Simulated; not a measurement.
**Cl on Ni(111): change of the work function**

How does Cl on the fcc site change the work function of Ni(111) as the layer fills?

Method: plane-wave DFT, PBE, built-in PAW.

### Step 1. Set-up

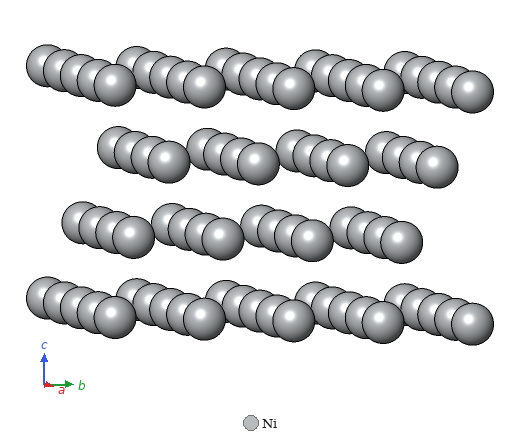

Start, viewed from the side, with the c axis up; nickel light grey. 4×4×1 cells are drawn. Some periodic images of atoms are drawn too.

The cell holds 4 atoms: 4 Ni. Cell: a = 2.489 Å, b = 2.489 Å, c = 24.097 Å, α = 90.0°, β = 90.0°, γ = 60.0°. Vacuum lies along c.

### Step 2. The clean slab

The bare slab comes first, as the zero from which every change is counted. The two lowest layers are held at bulk places and the upper ones relax. The dipole correction removes the false field that a one-sided slab makes across the periodic vacuum, so each face gets a flat vacuum level of its own.

Contents of input.yaml:

```yaml
crystal:
  lattice:
    - [2.4890158698, 0.0, 0.0]
    - [1.2445079349, 2.1555509736, 0.0]
    - [0.0, 0.0, 24.0968188426]
  atoms:
    - { symbol: Ni, position: [0.0, 0.0, 0.3734932839], spin: 0.7 }
    - { symbol: Ni, position: [0.3333333333, 0.3333333333, 0.4578310946], spin: 0.7 }
    - { symbol: Ni, position: [0.6666666667, 0.6666666667, 0.5421689054], spin: 0.7 }
    - { symbol: Ni, position: [0.0, 0.0, 0.6265067161], spin: 0.7 }
magnetization:
  spin_polarized: true
kpoints:
  mp_grid: { grid: [12, 12, 1] }
hamiltonian:
  xc: pbe
scf:
  occupations: { method: fermi_dirac, width: 0.1 }
  convergence: { dr2_threshold: 1.0e-08 }
efield:
  axis: 3
  dipole_correction: true
  ramp_position: 0.97
  ramp_width: 0.06
relax:
  f_tol: 0.02
  max_steps: 60
  constraints: [{ sites: [0, 1] }]
output:
  write_potential: true
  write_density: true
  volumetric_format: npy
```

The run is started by

```sh
$ dft run input.yaml --threads 4 --pin off --max-ram 16384MiB --backend cpu --events-out ev --progress --plain --runs-dir out
```

Numbers of over 12 decimals in the logs are rounded to 6 here.

Output:

```text
Engine: dft, aarch64-unknown-linux-gnu
Pseudopotentials: kind: paw
Pseudopotential: Ni, paw, valence charge 18, recommended cutoff 420 eV (normal), Ni.paw
Functional definition: PBE
  parameter kappa = 0.804
  parameter beta = 0.066725
  exchange = pbe_x(kappa = kappa, mu = beta*pi^2/3)
  correlation = pbe_c(beta = beta)
Crystal: 4 atoms, lattice volume = 129.284 Å³
Basis set: ecut = 420 eV, 2439 PW (Γ), exchange–correlation on 36×36×324 points (8 copies of the dense FFT grid, shifted against one another)
Bands: 45, of which v1, the nominal top of the filled ones, is band 36 counted from 1 (35 counted from 0)
Symmetry: 6 space group operations
k-points: 19 of 144 (time reversal used)
Non-local potential: Ni, projectors of the file, l = 0: 3, l = 1: 2, l = 2: 3, l = 3: 1
PAW form: soft (Blöchl's): semilocal exchange-correlation on the pseudo side does not see the compensation charge
PAW one-centre angular grid: Ni, 590 points (default); XC on 64 Gauss nodes
Initial density: superposition of atomic densities (neutral atoms: chi_scale 0, normalization atom)
Starting moments: Σ|m| = 2.8 μB on 4 of 4 sites
Initial wavefunctions: pseudopotential atomic-orbital guess
Functional: x = pbe(κ = 0.804, μ = 0.219515), c = pbe(β = 0.066725)
SCF iter   1: F=—  HF=-23353.905145 eV  |F-HF|=—  |Δ(HF+E_count)|=         —  Δρ=2.86e-2 (↑1.12e-2 ↓2.86e-2)  dr2=2.62e0  dr2_m=2.76e-1  M=2.997 μB ∫|m|=3.146 μB  β_m=1.00  ethr=3.10e-3  p=0.000 e·Å  D=3.58e-13 V/Å  ΔV_dip=-0.00 eV  dr2_dipole=4.80e-7  V_vac-E_F(+/−)=7.25/7.25 eV  ⟨swp⟩=10.9  Hψ=8806  notcnv=0  defer=16
Mixer restart at iter 1: flushing history
efield: sawtooth ramp at fractional position 0.9700 (set: `efield.ramp_position`, or a place that a band, a saddle search or an elastic batch's reference lends), width 0.0600; the density the first Hamiltonian is built on has a dipole p = 0.000 e·Å; the dipole correction subtracts the counter field D = 3.58e-13 V/Å, which shifts the + side's vacuum level by -0.00 eV against the − side's; the planar-averaged density in the ramp window peaks in size at 7.6e-6 e/Å³
preconditioner: auto → LDOS  [metal: Δε(μ)=0.005 eV  Ē_g=7.174 eV  σ=0.100 eV  W_gap=0.01  n_scr=18 (ndim 8)  ℏωp=20.7 eV  f_vac=0.604  D(μ)=7.90/eV (n_scr^D=102)]
spin=Collinear: LDOS preconditioning applied to the charge; magnetization (m = ρ↑ − ρ↓) channel mixes plain (no charge-response kernel on spin).
SCF iter   2: F=—  HF=-23354.537091 eV  |F-HF|=—  |Δ(HF+E_count)|=   6.32e-1  Δρ=1.21e-2 (↑1.21e-2 ↓9.37e-3)  dr2=4.70e-1  dr2_m=6.08e-3  M=2.950 μB ∫|m|=3.239 μB  β_m=0.32  ethr=3.10e-3  p=-0.000 e·Å  D=-1.18e-5 V/Å  ΔV_dip=0.00 eV  dr2_dipole=1.68e-7  V_vac-E_F(+/−)=6.45/6.45 eV  ⟨swp⟩=2.3  Hψ=2954  notcnv=0  defer=39
density mixer auto → msr1: a metal under ldos (density of states about μ 3.85 of a free-electron gas's, 18 screened modes)
SCF iter   3: F=—  HF=-23355.900691 eV  |F-HF|=—  |Δ(HF+E_count)|=    1.36e0  Δρ=6.31e-3 (↑6.31e-3 ↓4.98e-3)  dr2=1.22e-1  dr2_m=5.55e-3  M=2.942 μB ∫|m|=3.263 μB  β_m=0.52  ethr=6.53e-4  p=-0.000 e·Å  D=-2.13e-7 V/Å  ΔV_dip=0.00 eV  dr2_dipole=6.03e-9  V_vac-E_F(+/−)=6.01/6.01 eV  ⟨swp⟩=3.0  Hψ=2841  notcnv=0  defer=40
SCF iter   4: F=—  HF=-23357.393574 eV  |F-HF|=—  |Δ(HF+E_count)|=         —  Δρ=6.98e-3 (↑4.12e-3 ↓6.98e-3)  dr2=1.03e-1  dr2_m=3.75e-3  M=2.826 μB ∫|m|=3.215 μB  β_m=0.52  ethr=1.70e-4  p=-0.000 e·Å  D=-2.46e-6 V/Å  ΔV_dip=0.00 eV  dr2_dipole=3.15e-9  V_vac-E_F(+/−)=5.44/5.44 eV  ⟨swp⟩=3.7  Hψ=3872  notcnv=0  defer=38
SCF iter   5: F=—  HF=-23357.642354 eV  |F-HF|=—  |Δ(HF+E_count)|=   2.49e-1  Δρ=4.88e-3 (↑1.50e-3 ↓4.88e-3)  dr2=3.19e-2  dr2_m=5.57e-3  M=2.736 μB ∫|m|=3.135 μB  β_m=0.76  ethr=1.43e-4  p=0.000 e·Å  D=1.02e-6 V/Å  ΔV_dip=-0.00 eV  dr2_dipole=4.32e-9  V_vac-E_F(+/−)=5.26/5.26 eV  ⟨swp⟩=2.4  Hψ=2763  notcnv=0  defer=40
SCF iter   6: F=—  HF=-23357.693928 eV  |F-HF|=—  |Δ(HF+E_count)|=   5.16e-2  Δρ=2.88e-3 (↑1.47e-3 ↓2.88e-3)  dr2=1.26e-2  dr2_m=1.52e-3  M=2.669 μB ∫|m|=3.070 μB  β_m=0.86  ethr=4.44e-5  p=-0.000 e·Å  D=-5.89e-6 V/Å  ΔV_dip=0.00 eV  dr2_dipole=2.14e-8  V_vac-E_F(+/−)=5.15/5.15 eV  ⟨swp⟩=2.2  Hψ=2708  notcnv=0  defer=40
SCF iter   7: F=—  HF=-23357.694448 eV  |F-HF|=—  |Δ(HF+E_count)|=   5.20e-4  Δρ=2.31e-3 (↑1.35e-3 ↓2.31e-3)  dr2=9.68e-3  dr2_m=5.46e-4  M=2.662 μB ∫|m|=3.065 μB  β_m=0.72  ethr=1.75e-5  p=0.000 e·Å  D=1.37e-5 V/Å  ΔV_dip=-0.00 eV  dr2_dipole=5.06e-8  V_vac-E_F(+/−)=5.06/5.06 eV  ⟨swp⟩=2.7  Hψ=3609  notcnv=0  defer=46
SCF iter   8: F=—  HF=-23357.693229 eV  |F-HF|=—  |Δ(HF+E_count)|=   1.22e-3  Δρ=4.06e-4 (↑1.85e-4 ↓4.06e-4)  dr2=3.64e-4  dr2_m=1.71e-5  M=2.660 μB ∫|m|=3.064 μB  β_m=0.68  ethr=1.34e-5  p=-0.000 e·Å  D=-3.62e-6 V/Å  ΔV_dip=0.00 eV  dr2_dipole=1.02e-8  V_vac-E_F(+/−)=5.09/5.09 eV  ⟨swp⟩=2.0  Hψ=2577  notcnv=0  defer=48
SCF iter   9: F=—  HF=-23357.693190 eV  |F-HF|=—  |Δ(HF+E_count)|=   3.90e-5  Δρ=1.79e-4 (↑7.00e-5 ↓1.79e-4)  dr2=3.02e-5  dr2_m=1.70e-5  M=2.661 μB ∫|m|=3.067 μB  β_m=0.69  ethr=5.05e-7  p=0.000 e·Å  D=3.89e-6 V/Å  ΔV_dip=-0.00 eV  dr2_dipole=1.53e-8  V_vac-E_F(+/−)=5.09/5.09 eV  ⟨swp⟩=3.2  Hψ=3585  notcnv=0  defer=48
SCF iter  10: F=—  HF=-23357.693186 eV  |F-HF|=—  |Δ(HF+E_count)|=   3.73e-6  Δρ=5.06e-5 (↑4.29e-5 ↓5.06e-5)  dr2=1.84e-6  dr2_m=2.32e-6  M=2.661 μB ∫|m|=3.067 μB  β_m=0.80  ethr=4.19e-8  p=-0.000 e·Å  D=-3.67e-6 V/Å  ΔV_dip=0.00 eV  dr2_dipole=5.53e-9  V_vac-E_F(+/−)=5.08/5.08 eV  ⟨swp⟩=2.1  Hψ=2621  notcnv=0  defer=48
SCF iter  11: F=—  HF=-23357.693187 eV  |F-HF|=—  |Δ(HF+E_count)|=   9.70e-7  Δρ=2.05e-5 (↑1.28e-5 ↓2.05e-5)  dr2=6.07e-7  dr2_m=1.91e-7  M=2.661 μB ∫|m|=3.067 μB  β_m=0.87  ethr=2.55e-9  p=0.000 e·Å  D=7.88e-6 V/Å  ΔV_dip=-0.00 eV  dr2_dipole=2.87e-8  V_vac-E_F(+/−)=5.08/5.08 eV  ⟨swp⟩=2.1  Hψ=2535  notcnv=0  defer=48
SCF iter  12: F=—  HF=-23357.693187 eV  |F-HF|=—  |Δ(HF+E_count)|=   2.51e-7  Δρ=1.80e-5 (↑1.51e-5 ↓1.80e-5)  dr2=9.33e-7  dr2_m=1.72e-8  M=2.661 μB ∫|m|=3.067 μB  β_m=0.65  ethr=8.43e-10  p=-0.000 e·Å  D=-1.24e-5 V/Å  ΔV_dip=0.00 eV  dr2_dipole=7.47e-8  V_vac-E_F(+/−)=5.08/5.08 eV  ⟨swp⟩=2.5  Hψ=3401  notcnv=0  defer=48
SCF iter  13: F=—  HF=-23357.693187 eV  |F-HF|=—  |Δ(HF+E_count)|=   2.13e-7  Δρ=3.08e-6 (↑2.15e-6 ↓3.08e-6)  dr2=3.91e-8  dr2_m=2.54e-9  M=2.661 μB ∫|m|=3.067 μB  β_m=0.82  ethr=8.43e-10  p=-0.000 e·Å  D=-2.09e-6 V/Å  ΔV_dip=0.00 eV  dr2_dipole=9.96e-9  V_vac-E_F(+/−)=5.08/5.08 eV  ⟨swp⟩=2.1  Hψ=2507  notcnv=0  defer=48
[...]
density mixer auto → msr1: a metal under ldos (density of states about μ 3.54 of a free-electron gas's, 18 screened modes)
SCF iter   3: F=—  HF=-23357.695252 eV  |F-HF|=—  |Δ(HF+E_count)|=   3.47e-6  Δρ=3.61e-4 (↑3.61e-4 ↓2.26e-4)  dr2=1.98e-4  dr2_m=3.76e-5  M=2.664 μB ∫|m|=3.069 μB  β_m=0.44  ethr=1.15e-6  p=0.001 e·Å  D=1.05e-3 V/Å  ΔV_dip=-0.03 eV  dr2_dipole=3.96e-5  V_vac-E_F(+/−)=5.05/5.08 eV  ⟨swp⟩=1.8  Hψ=2163  notcnv=0  defer=48
SCF iter   4: F=—  HF=-23357.695307 eV  |F-HF|=—  |Δ(HF+E_count)|=   5.46e-5  Δρ=1.71e-4 (↑1.71e-4 ↓1.57e-4)  dr2=3.30e-5  dr2_m=2.06e-5  M=2.663 μB ∫|m|=3.067 μB  β_m=0.46  ethr=2.74e-7  p=0.001 e·Å  D=8.26e-4 V/Å  ΔV_dip=-0.02 eV  dr2_dipole=2.43e-8  V_vac-E_F(+/−)=5.06/5.08 eV  ⟨swp⟩=1.5  Hψ=1921  notcnv=0  defer=48
SCF iter   5: F=—  HF=-23357.695322 eV  |F-HF|=—  |Δ(HF+E_count)|=   1.50e-5  Δρ=7.39e-5 (↑5.22e-5 ↓7.39e-5)  dr2=5.11e-6  dr2_m=4.02e-6  M=2.662 μB ∫|m|=3.067 μB  β_m=0.61  ethr=4.58e-8  p=0.000 e·Å  D=6.00e-4 V/Å  ΔV_dip=-0.01 eV  dr2_dipole=8.35e-7  V_vac-E_F(+/−)=5.07/5.08 eV  ⟨swp⟩=2.1  Hψ=2952  notcnv=0  defer=48
SCF iter   6: F=—  HF=-23357.695328 eV  |F-HF|=—  |Δ(HF+E_count)|=   6.07e-6  Δρ=4.54e-5 (↑4.33e-5 ↓4.54e-5)  dr2=5.56e-6  dr2_m=7.72e-7  M=2.661 μB ∫|m|=3.066 μB  β_m=0.57  ethr=7.10e-9  p=0.000 e·Å  D=4.49e-4 V/Å  ΔV_dip=-0.01 eV  dr2_dipole=1.56e-7  V_vac-E_F(+/−)=5.07/5.08 eV  ⟨swp⟩=3.1  Hψ=3518  notcnv=0  defer=48
SCF iter   7: F=—  HF=-23357.695328 eV  |F-HF|=—  |Δ(HF+E_count)|=   4.70e-7  Δρ=2.52e-5 (↑2.52e-5 ↓1.49e-5)  dr2=2.59e-6  dr2_m=2.45e-7  M=2.661 μB ∫|m|=3.065 μB  β_m=0.52  ethr=7.10e-9  p=0.000 e·Å  D=3.65e-4 V/Å  ΔV_dip=-0.01 eV  dr2_dipole=9.20e-7  V_vac-E_F(+/−)=5.07/5.08 eV  ⟨swp⟩=2.1  Hψ=2796  notcnv=0  defer=48
SCF iter   8: F=—  HF=-23357.695328 eV  |F-HF|=—  |Δ(HF+E_count)|=   1.08e-7  Δρ=1.02e-5 (↑9.82e-6 ↓1.02e-5)  dr2=4.18e-8  dr2_m=1.01e-7  M=2.661 μB ∫|m|=3.065 μB  β_m=0.69  ethr=3.59e-9  p=0.000 e·Å  D=3.80e-4 V/Å  ΔV_dip=-0.01 eV  dr2_dipole=2.27e-9  V_vac-E_F(+/−)=5.07/5.08 eV  ⟨swp⟩=2.4  Hψ=2355  notcnv=0  defer=48
SCF iter   9: F=—  HF=-23357.695329 eV  |F-HF|=—  |Δ(HF+E_count)|=   1.88e-7  Δρ=4.90e-6 (↑4.07e-6 ↓4.90e-6)  dr2=1.37e-7  dr2_m=1.16e-8  M=2.660 μB ∫|m|=3.065 μB  β_m=0.62  ethr=5.81e-11  p=0.000 e·Å  D=3.76e-4 V/Å  ΔV_dip=-0.01 eV  dr2_dipole=2.33e-9  V_vac-E_F(+/−)=5.07/5.08 eV  ⟨swp⟩=3.1  Hψ=3695  notcnv=0  defer=48
SCF iter  10: F=—  HF=-23357.695329 eV  |F-HF|=—  |Δ(HF+E_count)|=   1.76e-9  Δρ=2.50e-6 (↑2.50e-6 ↓2.27e-6)  dr2=2.53e-8  dr2_m=3.14e-9  M=2.660 μB ∫|m|=3.065 μB  β_m=0.56  ethr=5.81e-11  p=0.000 e·Å  D=3.70e-4 V/Å  ΔV_dip=-0.01 eV  dr2_dipole=7.75e-9  V_vac-E_F(+/−)=5.07/5.08 eV  ⟨swp⟩=2.3  Hψ=3262  notcnv=0  defer=48
SCF iter  11: F=—  HF=-23357.695329 eV  |F-HF|=—  |Δ(HF+E_count)|=   3.96e-9  Δρ=1.37e-6 (↑1.37e-6 ↓1.25e-6)  dr2=3.07e-9  dr2_m=1.07e-9  M=2.660 μB ∫|m|=3.065 μB  β_m=0.56  ethr=3.52e-11  p=0.000 e·Å  D=3.74e-4 V/Å  ΔV_dip=-0.01 eV  dr2_dipole=4.12e-10  V_vac-E_F(+/−)=5.07/5.08 eV  ⟨swp⟩=2.0  Hψ=2494  notcnv=0  defer=48
SCF iter  12: F=—  HF=-23357.695329 eV  |F-HF|=—  |Δ(HF+E_count)|=  3.27e-11  Δρ=9.58e-7 (↑9.58e-7 ↓4.74e-7)  dr2=1.33e-9  dr2_m=5.63e-10  M=2.660 μB ∫|m|=3.065 μB  β_m=0.78  ethr=4.27e-12  p=0.000 e·Å  D=3.75e-4 V/Å  ΔV_dip=-0.01 eV  dr2_dipole=6.93e-11  V_vac-E_F(+/−)=5.07/5.08 eV  ⟨swp⟩=2.1  Hψ=2475  notcnv=0  defer=48
SCF iter  13: F=—  HF=-23357.695329 eV  |F-HF|=—  |Δ(HF+E_count)|=   1.54e-9  Δρ=2.68e-6 (↑4.01e-7 ↓2.68e-6)  dr2=1.69e-8  dr2_m=1.71e-9  M=2.660 μB ∫|m|=3.065 μB  β_m=0.89  ethr=1.84e-12  p=0.000 e·Å  D=3.77e-4 V/Å  ΔV_dip=-0.01 eV  dr2_dipole=1.12e-11  V_vac-E_F(+/−)=5.07/5.08 eV  ⟨swp⟩=2.0  Hψ=2430  notcnv=0  defer=48
SCF iter  14: F=-23357.695329 eV  HF=-23357.695329 eV  |F-HF|=3.15e-9  |Δ(HF+E_count)|=  7.89e-10  Δρ=9.53e-7 (↑4.16e-7 ↓9.53e-7)  dr2=3.21e-9  dr2_m=1.09e-10  M=2.660 μB ∫|m|=3.065 μB  ethr=1.84e-12  p=0.000 e·Å  D=3.78e-4 V/Å  ΔV_dip=-0.01 eV  dr2_dipole=6.19e-10  V_vac-E_F(+/−)=5.07/5.08 eV  ⟨swp⟩=6.3  Hψ=10600  notcnv=0
SCF 3 converged in 14 iterations: F = -23357.695329 eV  dr2 = 3.21e-9
relax step   3: F+E_penalty+E_count = -23357.69532856 eV  Δ(F+E_penalty+E_count) = -7.170e-4 eV  max|allowed force component| = 2.492e-3 eV/Å  Δτ_max = 0.0193 Å  (14 SCF iters, accepted)
NSCF: frozen V_eff on 19 k-points
the band table was solved once a step of the walk had ended and its energy, with any forces and stress, was formed, with the checks that follow a solve (9208 applications of the Hamiltonian). They found nothing against the state; the energy, forces and stress were not computed again (output.eigenvalues in the input reference)
WARN: The output density's exchange-correlation potential varies sharply where the density is thin. Do not read a vacuum level from v_tot or v_xc, or from such a field of the output density. On a cell that repeats whose density bears no net charge and no dipole along the vacuum's axis use v_es (v_loc + v_h of the components); under efield.dipole_correction with no amplitude use v_es + v_field, which holds any externa [...]
SCF converged after 14 iterations
Magnetization: 2.6604 μB (37.3302 up, 34.6698 down)
Absolute magnetization: 3.0681 μB (∫|ρ↑−ρ↓|, with the PAW one-centre terms)
Spin contamination: 0.0397 ħ² per cell (⟨S²⟩ above its minimum at these occupations)
Per-site moments (μB) at R_I (Å): [(0.697093, 1.026719), (0.715500, 1.024444), (0.716982, 1.017614), (0.700574, 1.017614)]
Free energy (F): -23357.695329 eV
Harris-Foulkes:  -23357.695329 eV  (|F-HF|=3.15e-9)
Internal energy: -23357.459514 eV  (E = F + TS)
E sigma→0 (E₀):  -23357.577421 eV
Entropy (-TS):   -0.235815 eV (-58.954 meV/atom)
Fermi energy:    2.806611 eV
Dipole field:    D = 0.000420 V/Å  (p = 0.000300 e·Å, saw-weighted, corrected)
Work function:   Φ+ = 5.0720 eV   Φ− = 5.0821 eV
Levels:          The Fermi level and band energies are counted from a zero that moves with the ramp; work functions are not
--- Per-component energies (eV) ---
  E_band       = -2233.047890
  E_kinetic    = 1126.070206
  E_local      = -172553.846970  (includes V_loc(G=0)·N_el)
  E_nonlocal   = 2547.333296
  E_hartree    = 84594.354199
  E_xc         = -336.334423
  E_vxc        = -433.429848  (∫ρ·V_xc dr)
  E_paw        = -6522.740071  (= ΣΔE_a)
  E_vpaw       = -2107.890488  (= ΣTr[D̂ρ^β])
  E_aug_tail   = 0.002094  (compensation charges beyond the density's cutoff)
  E_efield     = 0.000000  (sawtooth field / dipole correction)
  E_vefield    = 0.000307  (∫n·V_field dr)
  E_ewald      = 67787.702154
  E_smearing   = -0.235815  (= −TS)
  E_closure    = -0.000000  (closes the sum)
  Σ components = -23357.695329   (vs F -23357.695329, Δ=0.00e0)
--- Forces (eV/Å), atoms counted from 1 ---
  atom   1  Ni    -0.00000000    -0.00000000     0.14360102
  atom   2  Ni    -0.00000000     0.00000000    -0.14452175
  atom   3  Ni     0.00000000    -0.00000000    -0.00158484
  atom   4  Ni     0.00000000     0.00000000     0.00249224
  max |Σ_I F_I| component: 1.33e-5 eV/Å
--- Band table (eV; the first three rows and the last of 38) ---
  k-point 0 ↑: bands = [... 32 lower, 1.4980, 1.6464, 1.6464, 2.0208, 2.0208, 2.1301, 2.1788, 2.1788, ... 5 higher]
  k-point 1 ↑: bands = [... 32 lower, 1.4402, 1.5080, 1.6627, 1.6938, 1.8504, 2.0182, 2.1827, 2.7997, ... 5 higher]
  k-point 2 ↑: bands = [... 32 lower, 1.2167, 1.3936, 1.5035, 1.6730, 2.0108, 2.1822, 2.1914, 3.6577, ... 5 higher]
  k-point 18 ↓: bands = [... 32 lower, 2.7441, 2.8850, 2.8850, 2.8927, 7.8453, 8.0826, 8.0958, 8.8517, ... 5 higher]
--- Relaxed structure (3 steps of the walk, 3 accepted, 0 SCFs on fresh bases) ---
  F+E_penalty+E_count = -23357.69532856 eV   max|allowed force component| = 2.492e-3 eV/Å
  atoms:
    - { symbol: Ni, position: [0.0, 0.0, 0.373493] }
    - { symbol: Ni, position: [0.333333, 0.333333, 0.4578310946] }
    - { symbol: Ni, position: [0.666667, 0.666667, 0.541888] }
    - { symbol: Ni, position: [0, 0.0, 0.625102] }
```

Wall time 27 s (4 threads of Arm Neoverse V1, shared host); peak memory 0.53 GiB; 1.7 min of CPU time.

The steps of the relaxation:

```
step  energy less that of the first step (eV)  largest force component (eV/Å)
   1                                   0.0000                          0.1468
   2                                  -0.0014                          0.0868
   3                                  -0.0021                          0.0025
```

Forces are held to the 6 operations that the run works with; a distortion that breaks them can't arise in this run.

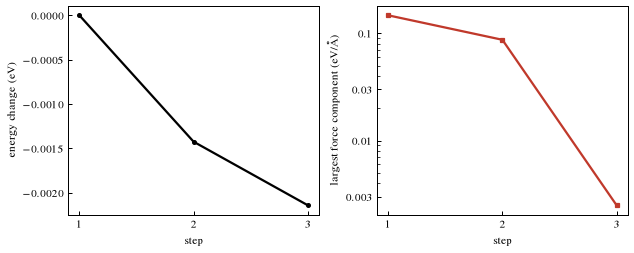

Energy and largest force along the relaxation.

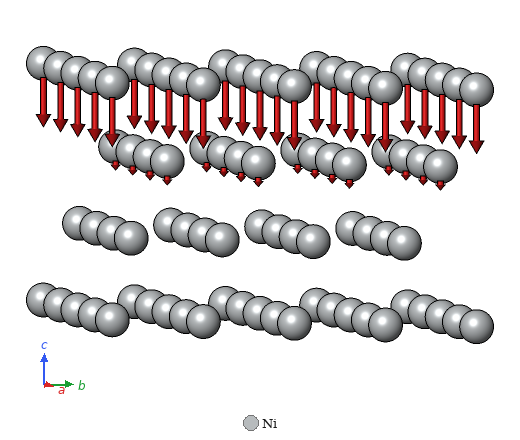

Displacements in the relaxation, exaggerated; the longest in the cell stands for 0.03 Å. 4×4×1 cells are drawn. Some periodic images of atoms are drawn too.

The atoms that moved most (Å):

```
atom     dx     dy      dz  length
 Ni4  0.000  0.000  -0.034   0.034
 Ni3  0.000  0.000  -0.007   0.007
```

Final coordinates:

```xyz
4
Lattice="2.4890 0.0000 0.0000 1.2445 2.1556 0.0000 0.0000 0.0000 24.0968" Properties=species:S:1:pos:R:3
Ni    0.0000    0.0000    9.0000
Ni    1.2445    0.7185   11.0323
Ni    2.4890    1.4370   13.0578
Ni    0.0000    0.0000   15.0630
```

This step gave:

- energy at zero smearing: -23357.5774 eV
- total moment: 2.660 μB
- site moments: 0.6971, 0.7155, 0.7170, 0.7006 μB
- work function, upper face: 5.072 eV
- dipole along the normal: 3.00e-4 e·Å

Running mean over 2.032 Å of the planar mean; the ramp of the sawtooth is left out. The electron's electrostatic potential energy less the Fermi level by z:

```
z (Å)  electron's electrostatic potential energy less the Fermi level (eV)
    3                                                                 5.08
    4                                                                 5.08
    5                                                                 5.08
    6                                                                 5.03
    7                                                                 4.40
    8                                                                -3.19
    9                                                                -10.0
   10                                                                -10.3
   11                                                                -10.4
   12                                                                -10.5
   13                                                                -10.4
   14                                                                -10.6
   15                                                                -10.2
   16                                                                -3.97
   17                                                                 4.26
   18                                                                 5.01
   19                                                                 5.07
   20                                                                 5.07
   21                                                                 5.07
```

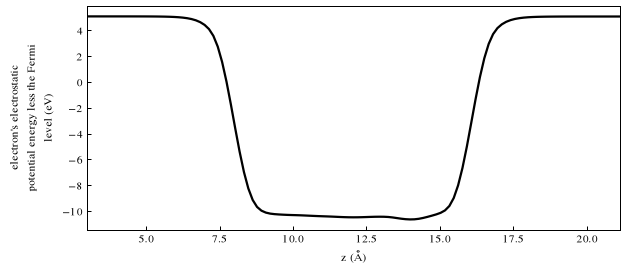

Electron's electrostatic potential energy less the Fermi level against z.

Site moment by atom:

```
atom  site moment (μB)
 Ni1             0.697
 Ni2             0.716
 Ni3             0.717
 Ni4             0.701
```

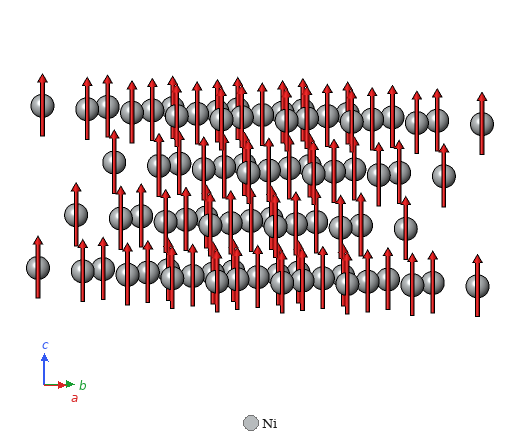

Site moment as arrows, the longest 0.717 μB. Up and down stand for the sign. Arrows give size and sign along the axis of quantisation, drawn up and down the page. 4×4×1 cells are drawn. Some periodic images of atoms are drawn too.

The relaxation took 3 steps and lowered the energy by 0.0021 eV; the largest force on the free atoms ends at 0.0025 eV/Å.

The work function of the upper face is 5.07 eV.

(Continued in part 2 of 4.)

[Logs are printed without paths, hosts, clocks, repeated set-up lines and the standing remarks that a program may print on its own settings, such as how far it seeks lower states.]

[Hosts, paths, dates, database ids (printed as entryN), source tags and the programs' standing remarks are cut or masked in the printed files.]

[Maps of the electrostatic potential energy from the program leave out the sawtooth potential of an applied field or a dipole correction, so their vacuum need not be flat; planar profiles and work functions include it.]
